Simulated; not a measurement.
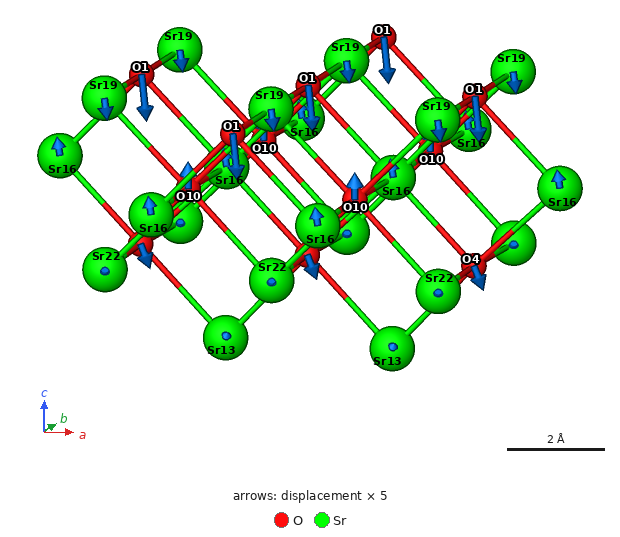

A relaxation of a slab of composition O12Sr12. The starting structure is drawn; blue arrows show the displacements, magnified 5 times.

The picture is a ball-and-stick view of the atoms within 5.8 Å of the atom that moves most (axes of the 2 × 1 repeat of the cell, outlined in the plane, without the vacuum (origin shifted)), seen slightly off an axis.

Method: DFT, PBEsol, PAW, plane waves.

Input file:
```yaml
crystal:
  lattice:
    - [2.561373, -2.561373, 0.000000]
    - [0.000000, 0.000000, 5.122747]
    - [-23.279941, -23.279941, 0.000000]
  atoms:
    - { symbol: O, position: [0.495635, 0.994561, 0.802435] }
    - { symbol: O, position: [0.501472, 0.996226, 0.582161] }
    - { symbol: O, position: [0.500414, 0.998430, 0.362312] }
    - { symbol: O, position: [0.488561, 0.996239, 0.693498] }
    - { symbol: O, position: [0.504109, 0.994558, 0.472249] }
    - { symbol: O, position: [0.506178, 0.999341, 0.251202] }
    - { symbol: O, position: [0.997382, 0.495842, 0.637879] }
    - { symbol: O, position: [0.996637, 0.499102, 0.417511] }
    - { symbol: O, position: [0.999034, 0.498459, 0.197989] }
    - { symbol: O, position: [0.998747, 0.501331, 0.748057] }
    - { symbol: O, position: [0.999086, 0.504534, 0.528843] }
    - { symbol: O, position: [0.002099, 0.494818, 0.307243] }
    - { symbol: Sr, position: [0.995700, 0.002619, 0.636712] }
    - { symbol: Sr, position: [0.005258, 0.997348, 0.416393] }
    - { symbol: Sr, position: [0.997650, 0.000034, 0.198314] }
    - { symbol: Sr, position: [0.003692, 0.998620, 0.746787] }
    - { symbol: Sr, position: [0.008854, 0.001514, 0.524656] }
    - { symbol: Sr, position: [0.002353, 0.002309, 0.307385] }
    - { symbol: Sr, position: [0.495314, 0.500904, 0.802652] }
    - { symbol: Sr, position: [0.502698, 0.502107, 0.582284] }
    - { symbol: Sr, position: [0.507511, 0.499532, 0.363805] }
    - { symbol: Sr, position: [0.501762, 0.495225, 0.692748] }
    - { symbol: Sr, position: [0.488972, 0.500272, 0.472425] }
    - { symbol: Sr, position: [0.498850, 0.505426, 0.252025] }
kpoints:
  mp_grid: { grid: [6, 4, 1] }
hamiltonian:
  xc: pbesol
scf:
  occupations: { method: fermi_dirac, width: 0.01 }
relax:
  f_tol: 0.03
  max_steps: 80
  escape_saddle: false
  adjacent_minimum: "off"
output:
  forces: true
  eigenvalues: true
  populations: true
```

Which element moves most?

Answer. Oxygen: up to 0.21 Å, against 0.10 Å for strontium.

What happened in the run?

Answer. O1 moves most relative to the layer's centre: 0.21 Å at 7° to the normal (−c side). Largest moves by element: O 0.21 Å, Sr 0.10 Å. The cell doesn't change. Some distances before and after: O1–Sr16 2.597 → 2.382 Å, O1–Sr16 (another image) 2.556 → 2.381 Å, O4–Sr16 2.483 → 2.655 Å, O10–Sr19 2.561 → 2.404 Å. Among the angles between lasting bonds that change: O1–Sr16–O1 89.3° → 99.0°, Sr16–O1–Sr16 89.3° → 99.0°, Sr19–O10–Sr19 90.4° → 97.7°. Over 4 geometry steps the energy falls by 0.531 eV per cell of the calculation. The largest force component goes from 0.98 to 0.0084 eV/Å. The run took about 80 s of wall time on a shared GPU.
